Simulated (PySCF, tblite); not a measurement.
# C₈H₁₃B: geometry, infrared bands and NMR shifts

Wanted: the infrared bands and NMR shifts of C₈H₁₃B (`C#C[C@H]1CBCC1(C)C`), by calculation.

The runs use tblite 0.8.0 and PySCF 2.14.0, with density-fitted response routines of our own; the level of theory stands in each step. All values are computed, except where a source is named. Atoms count from 0, in the outputs and in this text.

### 1 The molecule as given

22 atoms, charge 0, multiplicity 1; geometry from: force field or distance geometry start.

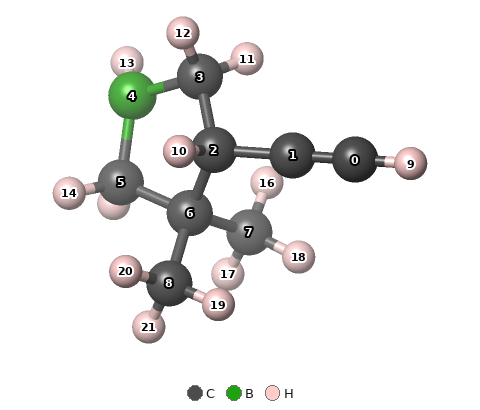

The starting geometry (carbon dark grey, boron green, hydrogen pink), atoms numbered.

### 2 Relaxing the molecule with GFN2-xTB

Job settings and geometry (Å):

```
{"job": {"kind": "relax", "xc": "GFN2-xTB", "basis": "xTB"}, "charge": 0, "multiplicity": 1}
C      1.161200     0.713900    -2.886400
C      1.075900     0.469400    -1.718400
C      1.004400     0.152100    -0.265600
C      1.186800     1.416100     0.580600
B      0.400600     1.075200     1.924900
C     -0.430300    -0.253200     1.689600
C     -0.347400    -0.498200     0.165900
C     -1.568900     0.152700    -0.518700
C     -0.340000    -2.016500    -0.129900
H      1.210700     0.936600    -3.914000
H      1.830100    -0.541800    -0.035200
H      0.732500     2.305900     0.119500
H      2.257900     1.588600     0.812700
H     -0.076300     1.961700     2.530600
H      0.070900    -1.053500     2.269100
H     -1.471000    -0.138600     2.071400
H     -1.585200     1.250700    -0.360500
H     -2.521000    -0.277300    -0.114900
H     -1.567300    -0.045600    -1.610200
H     -0.259400    -2.188800    -1.218900
H      0.509300    -2.509300     0.370300
H     -1.283900    -2.480600     0.237200
```

Launch:

```bash
$ OMP_NUM_THREADS=1 python probes_run.py task.json out
```

One launch serves the whole session: the jobs run in the order shown.

Output:

```text
step      E/eV     max force
  0    -677.69951    1.969
  1    -677.85141    2.062
  2    -677.87008    4.947
  3    -678.01208    0.679
  4    -678.04515    0.604
  5    -678.07858    0.462
  6    -678.09224    0.385
  7    -678.11621    0.385
  8    -678.12926    0.397
  9    -678.13900    0.225
 10    -678.14572    0.186
 11    -678.15328    0.272
 12    -678.15948    0.237
 13    -678.16437    0.150
 14    -678.16842    0.136
 15    -678.17201    0.209
 16    -678.17442    0.157
 17    -678.17567    0.058
 18    -678.17647    0.053
 19    -678.17726    0.108
 20    -678.17805    0.106
 21    -678.17870    0.063
 22    -678.17921    0.043
 23    -678.17972    0.067
 24    -678.18034    0.078
 25    -678.18104    0.064
 26    -678.18171    0.048
 27    -678.18230    0.054
 28    -678.18289    0.060
 29    -678.18345    0.069
 30    -678.18392    0.056
 31    -678.18427    0.044
 32    -678.18458    0.053
 33    -678.18498    0.052
 34    -678.18547    0.067
 35    -678.18592    0.047
 36    -678.18622    0.032
 37    -678.18645    0.034
 38    -678.18670    0.049
 39    -678.18706    0.055
 40    -678.18749    0.045
 41    -678.18789    0.040
 42    -678.18821    0.038
 43    -678.18849    0.044
 44    -678.18876    0.038
 45    -678.18903    0.034
 46    -678.18928    0.033
 47    -678.18952    0.032
 48    -678.18976    0.033
 49    -678.18998    0.036
 50    -678.19016    0.025
 51    -678.19031    0.027
 52    -678.19042    0.024
 53    -678.19052    0.017
 54    -678.19061    0.019
 55    -678.19069    0.021
 56    -678.19077    0.018
 57    -678.19083    0.016
 58    -678.19088    0.015
 59    -678.19093    0.014
 60    -678.19097    0.017
 61    -678.19103    0.018
 62    -678.19108    0.019
 63    -678.19112    0.015
 64    -678.19116    0.014
 65    -678.19119    0.012
 66    -678.19121    0.008
```

Hardware: 1 thread of Arm Neoverse N1, shared host.

Step by step: (not every step is listed)

```csv
step,energy from step 0 (eV),largest force (eV/Å)
0,0.0000,1.9693
1,-0.1519,2.0624
2,-0.1706,4.9473
3,-0.3126,0.6790
4,-0.3456,0.6038
5,-0.3791,0.4619
6,-0.3927,0.3850
7,-0.4167,0.3854
8,-0.4298,0.3966
13,-0.4649,0.1496
18,-0.4770,0.0530
23,-0.4802,0.0675
28,-0.4834,0.0598
33,-0.4855,0.0521
38,-0.4872,0.0487
43,-0.4890,0.0444
48,-0.4902,0.0328
53,-0.4910,0.0171
58,-0.4914,0.0149
61,-0.4915,0.0181
62,-0.4916,0.0191
63,-0.4916,0.0148
64,-0.4916,0.0139
65,-0.4917,0.0117
66,-0.4917,0.0081
```

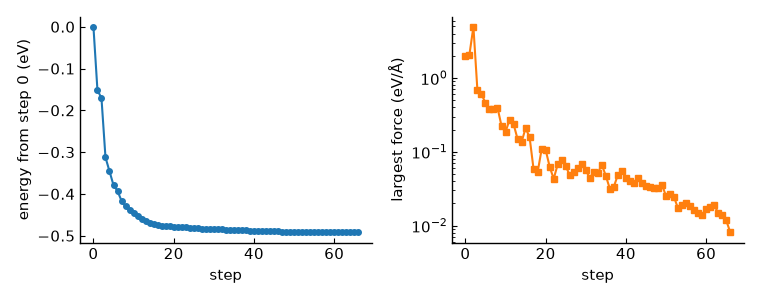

Energy and force, step by step.

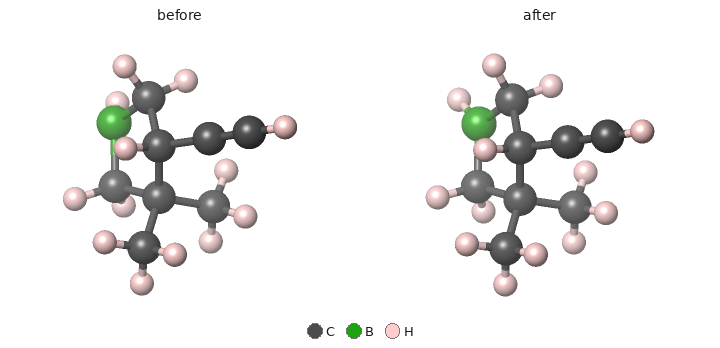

Before and after, at one scale.

Distances of close pairs at the start and the end, largest changes first:

```csv
bond,before (Å),after (Å),change (Å)
C1–C2,1.489,1.446,-0.043
C7–H17,1.120,1.089,-0.031
C8–H21,1.114,1.088,-0.026
C5–H15,1.114,1.090,-0.024
C3–B4,1.594,1.572,-0.022
C7–H16,1.109,1.087,-0.022
C7–H18,1.109,1.088,-0.021
C6–C8,1.547,1.527,-0.020
```

The final coordinates are the input of the step that follows.

### 3 Harmonic vibrations with GFN2-xTB

Job settings and geometry (Å):

```
{"job": {"kind": "ir", "xc": "GFN2-xTB", "basis": "xTB"}, "charge": 0, "multiplicity": 1}
C      1.168724     0.624988    -2.852435
C      1.081814     0.397879    -1.680118
C      0.974698     0.158331    -0.258383
C      1.094893     1.454445     0.573914
B      0.298740     1.156735     1.896119
C     -0.447607    -0.208819     1.679584
C     -0.364921    -0.500052     0.166151
C     -1.546006     0.162538    -0.544102
C     -0.360082    -1.994643    -0.145622
H      1.246467     0.818498    -3.880444
H      1.787414    -0.518259     0.034423
H      0.615377     2.277057     0.034088
H      2.136811     1.755251     0.692477
H      0.280458     1.819837     2.856724
H      0.102317    -0.984497     2.224311
H     -1.474880    -0.269680     2.040286
H     -1.578222     1.227728    -0.327435
H     -2.482165    -0.282368    -0.211278
H     -1.466591     0.031791    -1.621173
H     -0.244732    -2.156545    -1.215994
H      0.460627    -2.495975     0.365298
H     -1.293548    -2.454855     0.172762
```

Output:

```text
mode    cm-1     km/mol
  1      89.3      0.03
  2     130.3      0.09
  3     141.5      2.35
  4     208.4      0.30
  5     216.5      0.88
  6     234.7      0.14
  7     281.9      0.20
  8     319.3      0.52
  9     357.7      0.59
 10     382.5      1.89
 11     454.5      0.71
 12     483.7      1.25
 13     507.5      2.20
 14     544.7      6.60
 15     580.0     10.15
 16     647.1     11.80
 17     659.8     17.74
 18     696.2      0.85
 19     770.0     12.77
 20     829.6     24.90
 21     851.3    118.59
 22     895.9      2.91
 23     934.1      1.17
 24     967.5      0.74
 25     980.9      2.96
 26    1011.0      9.22
 27    1028.0      6.46
 28    1050.2      5.99
 29    1075.0     10.50
 30    1104.3      5.11
 31    1131.0    102.47
 32    1172.4     33.71
 33    1211.6     13.30
 34    1219.8     37.78
 35    1242.3      7.47
 36    1282.4     23.00
 37    1290.8     10.83
 38    1311.8      2.87
 39    1406.7      4.60
 40    1421.8      1.70
 41    1448.5     16.51
 42    1454.2      9.04
 43    1497.2      0.04
 44    1498.4      2.24
 45    1507.9      2.44
 46    1510.9      1.19
 47    2287.8     21.10
 48    2668.4    170.93
 49    2899.5     35.93
 50    2928.9     26.75
 51    2945.9     33.52
 52    2991.1     26.67
 53    2993.2     45.17
 54    3014.4     39.86
 55    3019.9     16.85
 56    3023.8     73.71
 57    3029.8     24.49
 58    3035.6     61.21
 59    3041.3     23.77
 60    3395.4      0.72
```

Hardware: 1 thread of Arm Neoverse N1, shared host.

Which atoms move in the most intense modes:

```
cm⁻¹  km/mol                                atoms
 851   118.6  B4 21 %, H13 21 %, C3 11 %, C5 10 %
1131   102.5           B4 47 %, H13 12 %, C5 10 %
1220    37.8           C6 26 %, H12 14 %, C3 13 %
2668   170.9                             H13 92 %
2993    45.2                   H15 76 %, H12 12 %
3014    39.9                             H20 75 %
3024    73.7         H19 42 %, H21 28 %, H17 18 %
3036    61.2                   H18 47 %, H16 31 %
```

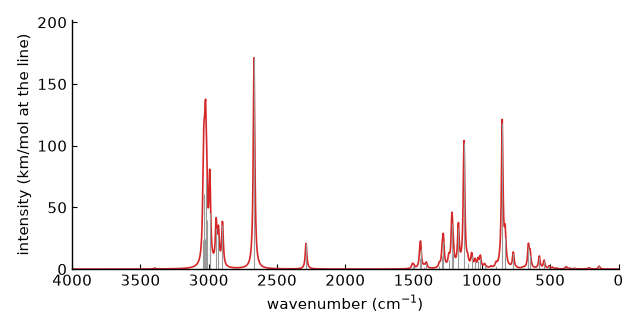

The infrared spectrum from these modes, unscaled. Lines are broadened to a width of 14 cm⁻¹ (Lorentzian).

### 4 NMR shieldings: PBE0/pcSseg-1

Settings changed since step 3:

```diff
@@ -1,2 +1,2 @@
-{"job": {"kind": "ir", "xc": "GFN2-xTB", "basis": "xTB"}, "charge": 0, "multiplicity": 1}
+{"job": {"kind": "nmr", "xc": "PBE0", "basis": "pcSseg-1"}, "charge": 0, "multiplicity": 1}
 C      1.168724     0.624988    -2.852435
```

Level: GIAO PBE0/pcSseg-1 NMR shielding, non-relativistic, gas phase.

Output:

```text
coarse grid: 17840 points
cycle   1  E = -336.8556268551  dE =  1.097e+00  |g| = 5.383e-01  |ddm| = 4.263e+00
cycle   2  E = -336.8552673871  dE =  3.595e-04  |g| = 5.480e-01  |ddm| = 1.171e+00
cycle   3  E = -336.9332089700  dE = -7.794e-02  |g| = 7.060e-02  |ddm| = 5.910e-01
cycle   4  E = -336.9338975301  dE = -6.886e-04  |g| = 4.709e-02  |ddm| = 1.132e-01
cycle   5  E = -336.9343747269  dE = -4.772e-04  |g| = 1.732e-02  |ddm| = 4.621e-02
cycle   6  E = -336.9344467378  dE = -7.201e-05  |g| = 3.229e-03  |ddm| = 1.546e-02
cycle   7  E = -336.9344490692  dE = -2.331e-06  |g| = 6.733e-04  |ddm| = 3.378e-03
final grid: 170712 points
cycle   8  E = -336.9907998334  dE = -7.988e-05  |g| = 9.537e-03  |ddm| = 6.661e-02
cycle   9  E = -336.9907894915  dE =  1.034e-05  |g| = 1.149e-02  |ddm| = 2.114e-02
cycle  10  E = -336.9908228131  dE = -3.332e-05  |g| = 2.255e-03  |ddm| = 1.272e-02
cycle  11  E = -336.9908239705  dE = -1.157e-06  |g| = 6.226e-04  |ddm| = 2.204e-03
cycle  12  E = -336.9908240565  dE = -8.605e-08  |g| = 1.934e-04  |ddm| = 6.100e-04
cycle  13  E = -336.9908240653  dE = -8.777e-09  |g| = 3.504e-05  |ddm| = 1.923e-04
cycle  14  E = -336.9908240656  dE = -2.648e-10  |g| = 8.367e-06  |ddm| = 3.867e-05
converged SCF energy = -336.9908240656

GIAO shielding tensors (ppm)
atom      isotropic    diamagn.    paramagn.     s11        s22        s33       span
  0 C      109.232     259.971    -150.740     36.934     45.635    245.125    208.191
  1 C       93.816     258.411    -164.595    -11.271     -2.793    295.511    306.782
  2 C      143.397     249.558    -106.161    120.349    141.785    168.056     47.708
  3 C      144.403     250.890    -106.487    126.953    140.185    166.070     39.117
  4 B        4.495     189.779    -185.284    -70.009    -30.732    114.225    184.234
  5 C      135.635     251.543    -115.908    117.449    131.010    158.447     40.998
  6 C      141.000     247.513    -106.513    115.414    147.740    159.846     44.433
  7 C      159.737     247.494     -87.757    141.117    154.770    183.326     42.208
  8 C      154.743     245.411     -90.669    130.401    148.201    185.627     55.226
  9 H       30.055      35.170      -5.115     24.597     25.086     40.483     15.886
 10 H       29.229      31.778      -2.549     26.349     27.738     33.601      7.251
 11 H       29.976      29.960       0.016     25.309     29.116     35.504     10.195
 12 H       29.293      28.895       0.398     24.614     27.726     35.539     10.925
 13 H       23.412      29.003      -5.590     18.452     24.927     26.858      8.405
 14 H       30.649      31.152      -0.503     25.601     28.929     37.416     11.815
 15 H       29.772      31.230      -1.458     25.374     28.710     35.233      9.859
 16 H       31.061      31.651      -0.590     26.777     29.743     36.664      9.887
 17 H       31.050      31.494      -0.444     27.155     28.705     37.290     10.134
 18 H       30.096      31.453      -1.357     25.227     29.526     35.533     10.306
 19 H       29.983      30.418      -0.434     25.511     28.981     35.458      9.946
 20 H       30.834      30.911      -0.077     27.331     27.939     37.232      9.901
 21 H       30.410      30.528      -0.119     26.547     27.845     36.838     10.291
```

Wall time 1.7 min (1 thread of Arm Neoverse N1, shared host); peak memory 0.99 GiB.

Shifts follow as δ = σ(reference) − σ, with reference shieldings (ppm) from runs at the same level and on the same kind of geometry: 1H TMS 31.72, 13C TMS 186.9, 11B BF3·OEt2 100.1. The references are single molecules in the gas phase. Atoms listed in one row are averaged.

```csv
atoms,environment,σ (ppm),δ (ppm),δ scaled to CDCl3
C1,alkyne carbon,93.8,93.1,89.0
C0,terminal alkyne carbon,109.2,77.7,73.9
C5,sp3 CH2 bonded to B,135.6,51.3,48.1
C6,quaternary sp3 carbon in a ring,141.0,45.9,42.9
C2,propargylic sp3 CH,143.4,43.5,40.6
C3,sp3 CH2 bonded to B,144.4,42.5,39.6
C8,methyl carbon,154.7,32.2,29.5
C7,methyl carbon,159.7,27.2,24.6
H13,"hydrogen on a boron bonded to 2 C, in a 5-membered ring",23.41,8.30,–
H10,hydrogen on a propargylic sp3 CH,29.23,2.49,2.45
H12,hydrogen on an sp3 CH2 bonded to B,29.29,2.42,2.39
H15,hydrogen on an sp3 CH2 bonded to B,29.77,1.94,1.94
H11,hydrogen on an sp3 CH2 bonded to B,29.98,1.74,1.75
H9,hydrogen on a terminal alkyne carbon,30.06,1.66,1.67
"H19, H20, H21",hydrogen on a methyl carbon,30.41,1.31,1.34
H14,hydrogen on an sp3 CH2 bonded to B,30.65,1.07,1.11
"H16, H17, H18",hydrogen on a methyl carbon,30.74,0.98,1.03
B4,"boron bonded to 2 C, H, in a 5-membered ring",4.5,95.6,–
```

The scaled column applies a straight-line fit of computed shieldings to shifts measured in CDCl3 (root-mean-square error 0.16 ppm for H, 1.9 ppm for C).

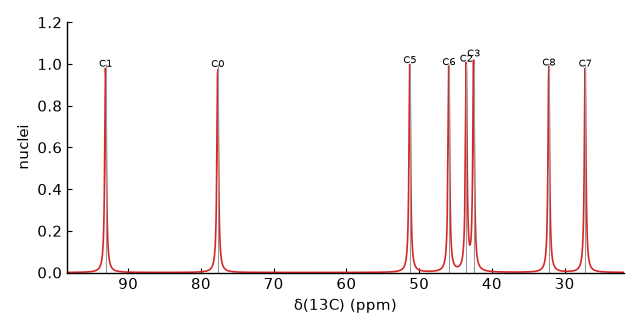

13C lines at the computed shifts, without couplings. Lines are broadened to a width of 0.26 ppm (Lorentzian).

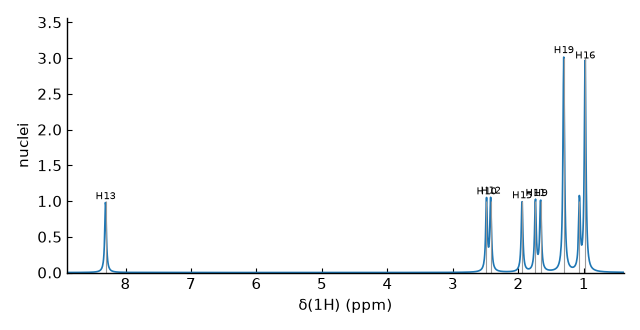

1H lines at the computed shifts, without couplings. Lines are broadened to a width of 0.03 ppm (Lorentzian).

The run also stored atomic charges by several schemes (e):

| atoms | Mulliken | IAO | Hirshfeld | ESP fit |
| --- | --- | --- | --- | --- |
| C0 | -0.44 | -0.27 | -0.13 | -0.31 |
| C1 | 0.36 | -0.02 | -0.03 | -0.42 |
| C2 | -0.21 | -0.12 | -0.01 | 0.77 |
| C3 | -0.35 | -0.41 | -0.14 | -0.63 |
| B4 | 0.39 | 0.20 | 0.18 | 0.41 |
| C5 | -0.31 | -0.41 | -0.14 | -0.63 |
| C6 | -0.60 | 0.06 | 0.03 | 0.54 |
| C7 | -0.12 | -0.42 | -0.12 | -0.59 |
| C8 | -0.10 | -0.42 | -0.12 | -0.55 |

Mulliken charges:

C0 -0.44; C1 0.36; C2 -0.21; C3 -0.35; B4 0.39; C5 -0.31; C6 -0.60; C7 -0.12; C8 -0.10; H9 0.03; H10 0.14; H11 0.15; H12 0.14; H13 0.01; H14 0.13; H15 0.13; H16 0.10; H17 0.11; H18 0.13; H19 0.12; H20 0.10; H21 0.11

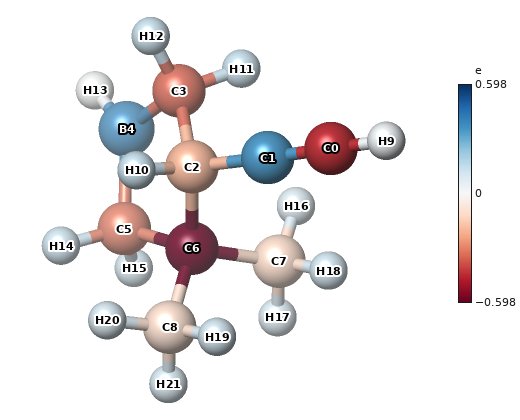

Mulliken charges, as colours on the atoms.

Mayer bond orders: C0–C1 2.48, C1–C2 1.04, C2–C3 1.02, C3–B4 0.99, B4–C5 1.00, C5–C6 1.00, C6–C7 1.02, C6–C8 1.04, C6–C2 0.95.

Ring of atoms C2, C3, B4, C5, C6: NICS(0) 0.4, NICS(1) -3.1, NICS(1)zz -2.7 ppm (means of both faces).

The fields below are evaluated on a grid from the run's orbitals.

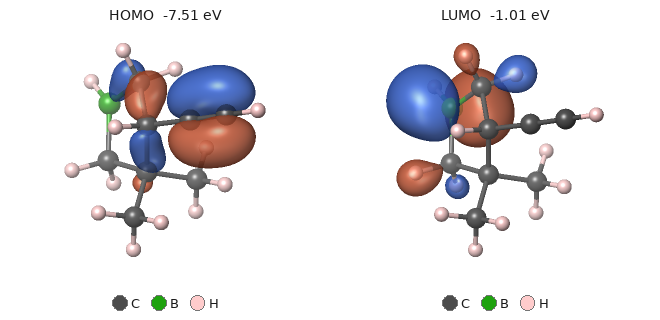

Frontier orbitals at PBE0/pcSseg-1; each surface holds 70 % of the orbital's density, blue and red mark the sign.

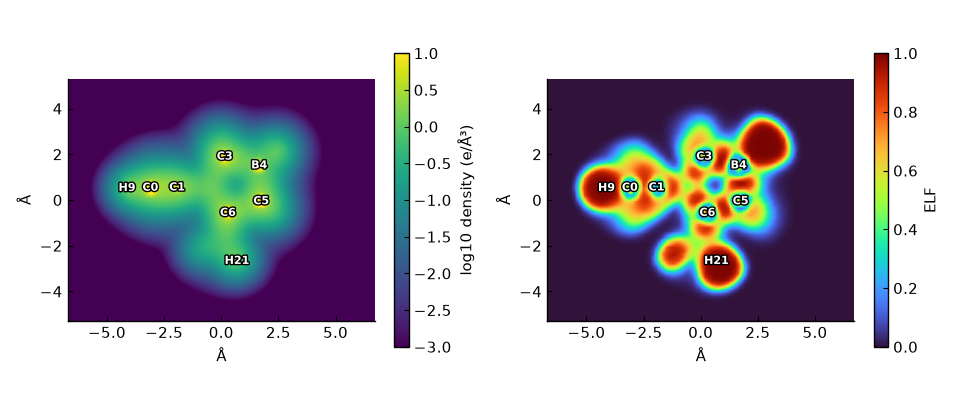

Density (left) and ELF (right) in a plane through or near 8 of the atoms.

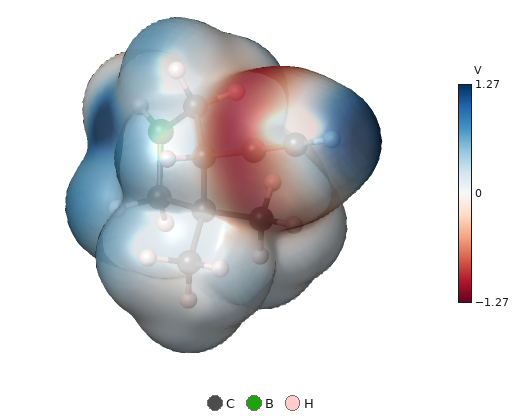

Electrostatic potential on the surface of density 0.002 e/bohr³; red is low, blue high. It runs from -0.93 V near C0 to 1.27 V near B4.

### 5 Results

| quantity | value |
| --- | --- |
| strongest single infrared mode (GFN2-xTB) | 2668 cm⁻¹, 171 km/mol |
| zero-point energy (GFN2-xTB) | 116.2 kcal/mol |
| 13C shifts against TMS (PBE0/pcSseg-1) | 93.1, 77.7, 51.3, 45.9, 43.5, 42.5, 32.2, 27.2 ppm |
| 1H shifts against TMS (PBE0/pcSseg-1, means over atoms taken as alike) | 8.30, 2.49, 2.42, 1.94, 1.74, 1.66, 1.31, 1.07, 0.98 ppm |
| 11B shifts against BF3·OEt2 (PBE0/pcSseg-1) | 95.6 ppm |
| surface potential, least and greatest | -0.93 V and 1.27 V |

What this shows: The optimisation took 66 steps and gained 0.492 eV; among the close pairs (by a distance rule), C1–C2 changed most, from 1.489 to 1.446 Å. All 60 modes are real, so the xTB geometry is a minimum. The strongest single mode, at 2668 cm⁻¹, moves mainly H13. GFN2-xTB is a fitted tight-binding method: band positions and strengths are rough. Its intensities can rank the bands wrongly. At PBE0/pcSseg-1: Shielding is most anisotropic at C1 (span 307 ppm, paramagnetic term -165 ppm). By nearest atom (PBE0/pcSseg-1), the HOMO sits on C0 40 %; C1 30 % and the LUMO on B4 53 %; H13 15 %.
